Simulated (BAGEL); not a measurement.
# One shape, several levels: singlet C2H4NO+

Aim: a comparison of 5 runs (HF/3-21G, B3LYP/6-31G*, B3LYP/6-311+G**, PBE0/6-311+G**, RI-MP2/6-311+G**) of singlet C2H4NO+. 

The calculation is run with BAGEL 1.2.2.

## (1) The system as given

C2H4NO+ has 8 atoms, charge +1, and is taken as a singlet. SMILES of the parent species: `CN[C]=O`. The coordinates come from a GFN2-xTB relaxation. This is one conformer, not always the lowest. That shape belongs to the parent species and isn't relaxed for this state.

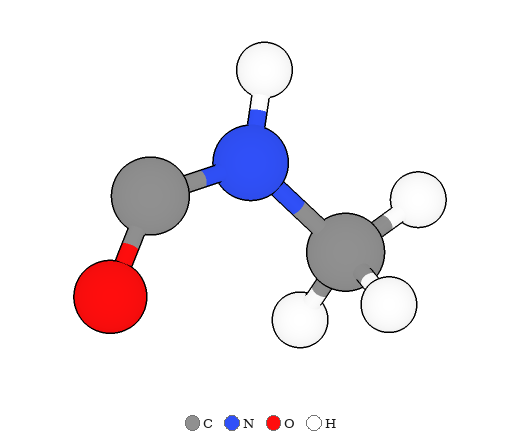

The structure, seen from a chosen angle (carbon grey, nitrogen blue, oxygen red, hydrogen white).

## (2) A single-point energy at HF/3-21G (density fitting with qzvpp-jkfit) (run 1)

calc.json reads:

```json
{ "bagel": [

{
  "title": "molecule",
  "basis": "3-21g",
  "df_basis": "qzvpp-jkfit",
  "angstrom": true,
  "geometry": [
    { "atom": "C", "xyz": [   -0.399200,    0.759010,   -0.114740 ] },
    { "atom": "N", "xyz": [   -0.066500,   -0.542640,    0.482160 ] },
    { "atom": "C", "xyz": [    0.865130,   -1.353010,    0.030420 ] },
    { "atom": "O", "xyz": [    1.635930,   -1.289240,   -0.891920 ] },
    { "atom": "H", "xyz": [   -0.716070,    0.621210,   -1.148900 ] },
    { "atom": "H", "xyz": [   -1.200610,    1.219880,    0.455140 ] },
    { "atom": "H", "xyz": [    0.478620,    1.405520,   -0.103530 ] },
    { "atom": "H", "xyz": [   -0.597310,   -0.820720,    1.291370 ] }
  ]
},
{ "title": "hf", "charge": 1 },
{ "title": "print", "file": "orbitals.molden", "orbitals": true }

]}
```

Started as:

```console
$ BAGEL_NUM_THREADS=1 BAGEL calc.json > calc.out
```

Standard output:

```text
* using 1 threads per process

  ===============================================================
  ===============================================================

  *** Geometry ***

  { "atom" : "C", "xyz" : [     -0.754379,      1.434321,     -0.216827 ] },
  { "atom" : "N", "xyz" : [     -0.125667,     -1.025441,      0.911150 ] },
  { "atom" : "C", "xyz" : [      1.634859,     -2.556818,      0.057485 ] },
  { "atom" : "O", "xyz" : [      3.091460,     -2.436311,     -1.685485 ] },
  { "atom" : "H", "xyz" : [     -1.353176,      1.173917,     -2.171106 ] },
  { "atom" : "H", "xyz" : [     -2.268824,      2.305239,      0.860090 ] },
  { "atom" : "H", "xyz" : [      0.904461,      2.656048,     -0.195643 ] },
  { "atom" : "H", "xyz" : [     -1.128752,     -1.550936,      2.440336 ] },

  Number of auxiliary basis functions:      376

  Since a DF basis is specified, we compute 2- and 3-index integrals:
    o Being stored without compression. Storage requirement is 0.006 GB

  Number of basis functions:       44
  Number of electrons      :       31

    * METHOD: MOLECULE                             0.09

  *** RHF ***

  === Nuclear Repulsion ===
   112.8633448978

      * DIIS with orbital gradients will be used.

  === RHF iteration (3-21g) ===
      0       -205.69632354          0.03273523           0.02
      1       -205.71600301          0.03697284           0.02
      2       -205.86983752          0.00330719           0.02
      3       -205.87220867          0.00176481           0.02
      4       -205.87300479          0.00070202           0.02
      5       -205.87334181          0.00035338           0.02
      6       -205.87344676          0.00011803           0.02
      7       -205.87345697          0.00002833           0.02
      8       -205.87345728          0.00001247           0.02
      9       -205.87345733          0.00000537           0.02
     10       -205.87345733          0.00000155           0.02
     11       -205.87345734          0.00000069           0.02
     12       -205.87345734          0.00000033           0.02
     13       -205.87345734          0.00000014           0.02
     14       -205.87345734          0.00000007           0.02
     15       -205.87345734          0.00000004           0.02
     16       -205.87345734          0.00000001           0.02
     17       -205.87345734          0.00000000           0.02
    * SCF iteration converged.

    * Permanent dipole moment:
           (    0.823512,     0.079456,    -0.992544) a.u.

    * METHOD: HF                                   0.39

    * METHOD: PRINT                                0.01

  ===============================================================
```

It took 0.79 s on 1 thread of AMD EPYC 7B13 (Zen 3), shared host; peak memory 0.079 GiB.

## (3) The energy at B3LYP/6-31G(d) (density fitting with qzvpp-jkfit, spherical functions) (run 2)

input.json reads:

```json
{ "bagel": [

{
  "title": "molecule",
  "basis": "6-31gs.json",
  "df_basis": "qzvpp-jkfit",
  "angstrom": "true",
  "geometry": [
    { "atom": "C", "xyz": [      -0.399200,       0.759010,      -0.114740 ] },
    { "atom": "N", "xyz": [      -0.066500,      -0.542640,       0.482160 ] },
    { "atom": "C", "xyz": [       0.865130,      -1.353010,       0.030420 ] },
    { "atom": "O", "xyz": [       1.635930,      -1.289240,      -0.891920 ] },
    { "atom": "H", "xyz": [      -0.716070,       0.621210,      -1.148900 ] },
    { "atom": "H", "xyz": [      -1.200610,       1.219880,       0.455140 ] },
    { "atom": "H", "xyz": [       0.478620,       1.405520,      -0.103530 ] },
    { "atom": "H", "xyz": [      -0.597310,      -0.820720,       1.291370 ] }
  ]
},

{ "title": "ks", "xc_func": "b3lyp", "charge": 1 },

{ "title": "print", "file": "orbitals.molden", "orbitals": "true" }

]}
```

The basis set 6-31G* is read from a file made from the Basis Set Exchange's data (not shown).

Started as:

```console
$ BAGEL_NUM_THREADS=1 BAGEL input.json > input.out
```

Standard output:

```text
* using 1 threads per process

  ===============================================================
  ===============================================================

  *** Geometry ***

  { "atom" : "C", "xyz" : [     -0.754379,      1.434321,     -0.216827 ] },
  { "atom" : "N", "xyz" : [     -0.125667,     -1.025441,      0.911150 ] },
  { "atom" : "C", "xyz" : [      1.634859,     -2.556818,      0.057485 ] },
  { "atom" : "O", "xyz" : [      3.091460,     -2.436311,     -1.685485 ] },
  { "atom" : "H", "xyz" : [     -1.353176,      1.173917,     -2.171106 ] },
  { "atom" : "H", "xyz" : [     -2.268824,      2.305239,      0.860090 ] },
  { "atom" : "H", "xyz" : [      0.904461,      2.656048,     -0.195643 ] },
  { "atom" : "H", "xyz" : [     -1.128752,     -1.550936,      2.440336 ] },

  Number of auxiliary basis functions:      376

  Since a DF basis is specified, we compute 2- and 3-index integrals:
    o Being stored without compression. Storage requirement is 0.012 GB

  Number of basis functions:       64
  Number of electrons      :       31

    * METHOD: MOLECULE                             0.14

  *** Kohn-Sham DFT ***

    * Removing 14505 points whose weight is below 1.00e-10
    * Grid points: 104743

  === Nuclear Repulsion ===
   112.8633448978

       - DIIS with orbital gradients will be used.

  === KS iteration (b3lyp / 6-31gs.json) ===
      0       -175.97389047          0.15284838           0.30
      1       -138.89395026          0.20184786           0.29
      2       -171.50966249          0.20938420           0.37
      3       -194.60913865          0.11817542           0.28
      4       -206.61052314          0.08064688           0.27
      5       -200.59407202          0.12817856           0.26
      6       -207.93552438          0.03210770           0.28
      7       -207.82675188          0.03899206           0.27
      8       -208.15984060          0.01555377           0.28
      9       -208.21872176          0.00778162           0.27
     10       -208.23579744          0.00146374           0.27
     11       -208.23625800          0.00069865           0.30
     12       -208.23637242          0.00017826           0.27
     13       -208.23637887          0.00003801           0.27
     14       -208.23637925          0.00001475           0.28
     15       -208.23637930          0.00000422           0.29
     16       -208.23637930          0.00000082           0.28
     17       -208.23637930          0.00000073           0.28
     18       -208.23637930          0.00000017           0.27
     19       -208.23637930          0.00000003           0.29
     20       -208.23637930          0.00000003           0.27
     21       -208.23637930          0.00000001           0.28
    * SCF iteration converged.

    * Permanent dipole moment:
           (    0.741179,     0.033100,    -0.864819) a.u.

    * METHOD: KS                                   6.80

    * METHOD: PRINT                                0.02

  ===============================================================
```

Run time: 7.5 s. Hardware: 1 thread of AMD EPYC 7B13 (Zen 3), shared host; peak memory 0.32 GiB.

## (4) A single-point energy at B3LYP/6-311+G(d,p) (density fitting with qzvpp-jkfit) (run 3)

input.json reads:

```json
{ "bagel" : [

{
  "title" : "molecule",
  "basis" : "6-311+gss.json",
  "df_basis" : "qzvpp-jkfit",
  "angstrom" : true,
  "geometry" : [
    { "atom" : "C", "xyz" : [      -0.399200,       0.759010,      -0.114740 ] },
    { "atom" : "N", "xyz" : [      -0.066500,      -0.542640,       0.482160 ] },
    { "atom" : "C", "xyz" : [       0.865130,      -1.353010,       0.030420 ] },
    { "atom" : "O", "xyz" : [       1.635930,      -1.289240,      -0.891920 ] },
    { "atom" : "H", "xyz" : [      -0.716070,       0.621210,      -1.148900 ] },
    { "atom" : "H", "xyz" : [      -1.200610,       1.219880,       0.455140 ] },
    { "atom" : "H", "xyz" : [       0.478620,       1.405520,      -0.103530 ] },
    { "atom" : "H", "xyz" : [      -0.597310,      -0.820720,       1.291370 ] }
  ]
},

{ "title" : "ks", "xc_func" : "b3lyp", "charge" : 1 },

{ "title" : "print", "file" : "orbitals.molden", "orbitals" : true }

]}
```

The basis set 6-311+G** is read from a file made from the Basis Set Exchange's data (not shown).

Started as:

```console
$ BAGEL_NUM_THREADS=1 BAGEL input.json > input.out
```

Standard output:

```text
* using 1 threads per process

  ===============================================================
  ===============================================================

  *** Geometry ***

  { "atom" : "C", "xyz" : [     -0.754379,      1.434321,     -0.216827 ] },
  { "atom" : "N", "xyz" : [     -0.125667,     -1.025441,      0.911150 ] },
  { "atom" : "C", "xyz" : [      1.634859,     -2.556818,      0.057485 ] },
  { "atom" : "O", "xyz" : [      3.091460,     -2.436311,     -1.685485 ] },
  { "atom" : "H", "xyz" : [     -1.353176,      1.173917,     -2.171106 ] },
  { "atom" : "H", "xyz" : [     -2.268824,      2.305239,      0.860090 ] },
  { "atom" : "H", "xyz" : [      0.904461,      2.656048,     -0.195643 ] },
  { "atom" : "H", "xyz" : [     -1.128752,     -1.550936,      2.440336 ] },

  Number of auxiliary basis functions:      376

  Since a DF basis is specified, we compute 2- and 3-index integrals:
    o Being stored without compression. Storage requirement is 0.038 GB

  Number of basis functions:      112
  Number of electrons      :       31

    * METHOD: MOLECULE                             0.19

  *** Kohn-Sham DFT ***

    * Removing 14505 points whose weight is below 1.00e-10
    * Grid points: 104743

  === Nuclear Repulsion ===
   112.8633448978

       - DIIS with orbital gradients will be used.

  === KS iteration (b3lyp / 6-311+gss.json) ===
      0       -158.78466123          0.20577921           0.43
      1       -135.03195867          0.19478241           0.72
      2       -167.85573262          0.18828496           0.50
      3       -195.77630845          0.10306661           0.63
      4       -205.46082826          0.09249677           0.55
      5       -199.50095618          0.12338009           0.48
[... 15 lines of this table left out ...]
     21       -208.30097569          0.00000003           0.49
     22       -208.30097569          0.00000000           0.47
    * SCF iteration converged.

    * Permanent dipole moment:
           (    0.765069,    -0.000172,    -0.867050) a.u.

    * METHOD: KS                                  12.23

    * METHOD: PRINT                                0.05

  ===============================================================
```

Run time: 13 s. Hardware: 1 thread of AMD EPYC 7B13 (Zen 3), shared host; peak memory 0.52 GiB.

Run 4 isn't shown in full; the table further down has it.

## (5) The energy at RI-MP2/6-311+G(d,p) (density fitting with qzvpp-jkfit) (run 5)

input.json reads:

```json
{ "bagel" : [

{
  "title" : "molecule",
  "basis" : "6-311+gss.json",
  "df_basis" : "qzvpp-jkfit",
  "angstrom" : "true",
  "geometry" : [
    { "atom" : "C", "xyz" : [   -0.399200,    0.759010,   -0.114740 ] },
    { "atom" : "N", "xyz" : [   -0.066500,   -0.542640,    0.482160 ] },
    { "atom" : "C", "xyz" : [    0.865130,   -1.353010,    0.030420 ] },
    { "atom" : "O", "xyz" : [    1.635930,   -1.289240,   -0.891920 ] },
    { "atom" : "H", "xyz" : [   -0.716070,    0.621210,   -1.148900 ] },
    { "atom" : "H", "xyz" : [   -1.200610,    1.219880,    0.455140 ] },
    { "atom" : "H", "xyz" : [    0.478620,    1.405520,   -0.103530 ] },
    { "atom" : "H", "xyz" : [   -0.597310,   -0.820720,    1.291370 ] }
  ]
},
{
  "title" : "hf",
  "charge" : 1
},
{
  "title" : "mp2",
  "charge" : 1,
  "ncore" : 4
}

]}
```

The basis set 6-311+G** is read from a file made from the Basis Set Exchange's data (not shown).

Started as:

```console
$ BAGEL_NUM_THREADS=1 BAGEL input.json > input.out
```

Standard output:

```text
* using 1 threads per process

  ===============================================================
  ===============================================================

  *** Geometry ***

  { "atom" : "C", "xyz" : [     -0.754379,      1.434321,     -0.216827 ] },
  { "atom" : "N", "xyz" : [     -0.125667,     -1.025441,      0.911150 ] },
  { "atom" : "C", "xyz" : [      1.634859,     -2.556818,      0.057485 ] },
[... 4 lines of this table left out ...]
  { "atom" : "H", "xyz" : [     -1.128752,     -1.550936,      2.440336 ] },

  Number of auxiliary basis functions:      376

  Since a DF basis is specified, we compute 2- and 3-index integrals:
    o Being stored without compression. Storage requirement is 0.038 GB

  Number of basis functions:      112
  Number of electrons      :       31

    * METHOD: MOLECULE                             0.19

  *** RHF ***

  === Nuclear Repulsion ===
   112.8633448978

      * DIIS with orbital gradients will be used.

  === RHF iteration (6-311+gss.json) ===
      0       -206.79865505          0.02701854           0.05
      1       -206.91330816          0.02335826           0.05
      2       -207.07727747          0.00369111           0.05
[... 15 lines of this table left out ...]
     18       -207.08441967          0.00000001           0.05
    * SCF iteration converged.

    * Permanent dipole moment:
           (    0.789388,     0.104667,    -0.972950) a.u.

    * METHOD: HF                                   1.15

  *** RHF ***

  === Nuclear Repulsion ===
   112.8633448978

      * DIIS with orbital gradients will be used.

  === RHF iteration (6-311+gss.json) ===
      0       -207.08441967          0.00000000           0.05
    * SCF iteration converged.

    * Permanent dipole moment:
           (    0.789388,     0.104667,    -0.972951) a.u.

  === DF-MP2 calculation ===

    * freezing 4 orbitals
    * 3-index integral transformation done
    * assembly done

      MP2 correlation energy:   -0.6662042226      0.04

      MP2 total energy:       -207.7506238905

    * METHOD: MP2                                  0.16

  ===============================================================
```

Wall time 1.8 s (1 thread of AMD EPYC 7B13 (Zen 3), shared host); peak memory 0.12 GiB.

## (6) The series

```tsv
run	level	frozen core orbitals	energy (Eh)	HOMO energy (eV)	LUMO energy (eV)	HOMO–LUMO gap (eV)	wall time
1	HF/3-21G (density fitting with qzvpp-jkfit)	–	-205.873457	-18.86	-6.79	12.07	0.79 s
2	B3LYP/6-31G* (density fitting with qzvpp-jkfit, spherical functions)	–	-208.236379	-15.07	-11.23	3.85	7.5 s
3	B3LYP/6-311+G** (density fitting with qzvpp-jkfit)	–	-208.300976	-15.20	-11.37	3.83	13 s
4	PBE0/6-311+G** (density fitting with qzvpp-jkfit)	–	-208.057585	-15.41	-11.07	4.33	11 s
5	RI-MP2/6-311+G** (density fitting with qzvpp-jkfit)	4	-207.750624	–	–	–	1.8 s
```

## (7) Outcome

| quantity | value |
| --- | --- |
| run 5: total energy | -207.75062 Eh |
| run 5: correlation energy (4 core orbitals frozen) | -666.2 mEh |

In words: Over runs 1, 2, 3, 4 the HOMO–LUMO gap runs from 3.83 eV (B3LYP/6-311+G**) to 12.07 eV (HF/3-21G). The two ends differ in method and basis. Totals of different functionals can't be ranked against each other. All runs together took 34 s, the longest 13 s.
